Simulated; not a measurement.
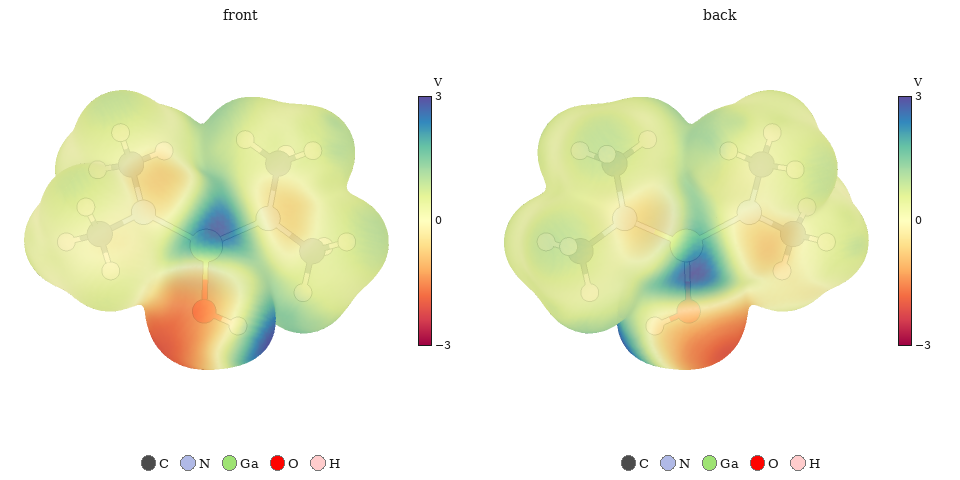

The picture shows: C$_{4}$H$_{13}$GaN$_{2}$O. The molecular electrostatic potential painted on the density surface at 0.004 e/bohr³, seen from the front and from behind; the colour scale runs from red (negative) to blue (positive).

Geometry: PBE0-D4/def2-TZVP.

Theory: RKS PBE0-D4/def2-TZVPP.

```xyz
21

C    -1.4442   -0.5797    1.7045
N    -1.3958    0.4019    0.6546
C    -2.6179    1.1494    0.5261
Ga    0.0388    0.6963   -0.4266
O     0.1414    2.2153   -1.3735
N     1.4440   -0.4194   -0.6775
C     2.6338    0.0303   -1.3550
C     1.4985   -1.7996   -0.2817
H    -0.4795   -1.0745    1.8288
H    -1.6987   -0.1177    2.6704
H    -2.1992   -1.3575    1.5110
H    -2.8575    1.7035    1.4465
H    -3.4758    0.4942    0.3111
H    -2.5531    1.8728   -0.2903
H    -0.4686    2.8968   -1.0882
H     2.8325   -0.5682   -2.2566
H     3.5220   -0.0499   -0.7101
H     2.5324    1.0724   -1.6624
H     1.7035   -2.4531   -1.1431
H     2.2912   -1.9869    0.4591
H     0.5521   -2.1265    0.1527
```

Q: Describe the electrostatic potential map.

A: The most negative region (about −1.9 V, or −44 kcal/mol for a unit charge) lies over O5, the most positive (about +2.8 V, or +65 kcal/mol for a unit charge) over Ga4 and H15. O5 is a likely acceptor of a hydrogen bond.

Cost: the PBE0-D4/def2-TZVPP single point behind this (21 atoms in its input) needed 7.5 s of wall time on one NVIDIA H100 GPU, with 4 threads of AMD EPYC 7R13. Command: `dft run in.yaml --threads 4 --pin off --events-out ev --progress --plain --max-ram 41984MiB --backend cuda --devices 0, --max-vram 37GiB`. The host and GPU were shared, and the program was a development build.
